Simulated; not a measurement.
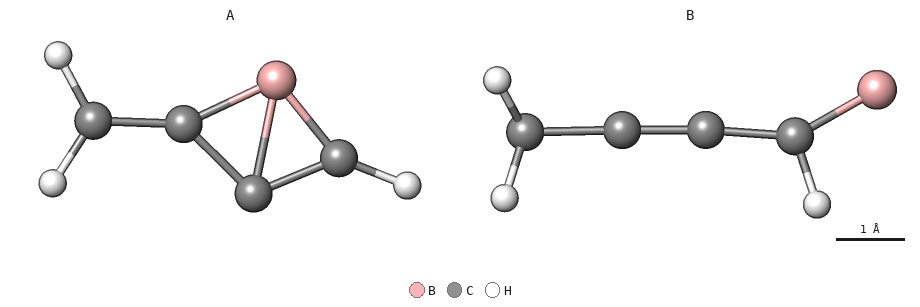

Two geometries of C$_{4}$H$_{3}$B, drawn at one scale. One is the start of a relaxation, the other its converged end. The picture is a ball-and-stick view, seen face on.

These are results of an electronic-structure code, RKS PBE-D4/def2-SVP, not measurements. Settings: force threshold 0.03 eV/Å; at most 250 steps.

> Which one is relaxed?

Structure A is the relaxed one. The largest move after the best rigid fit is that of the B atom, 2.11 Å. By element the largest moves are B 2.11 Å, C 0.95 Å, H 0.83 Å. Near-neighbour distances that change, for instance: B–C 3.824 → 1.520 Å, B–C 2.613 → 1.704 Å, C–C 1.236 → 1.463 Å, C–C 1.433 → 1.341 Å. New bonds form, among them: B–C (3.82 → 1.52 Å). Bond angles that change, for instance: B–C–C 144.2° → 73.4°, C–C–C 175.5° → 113.0°, B–C–H 102.0° → 150.6°. Over 22 accepted moves (25 points after the start) the energy falls by 320.8 kJ/mol. Largest force component: 4.9 eV/Å at the start, 0.0068 eV/Å at the end. The line search rejected the trial steps at points 5, 9, 20 of the run, counted from 0.

Time and hardware: the run behind this (8 atoms in its input) took 33 s of wall time on 2 threads of Arm Neoverse V1. Launch command: `dft run in.yaml --threads 2 --pin off --events-out ev --progress --plain --max-ram 4352MiB`. The host was shared with other jobs. The program was a development build.
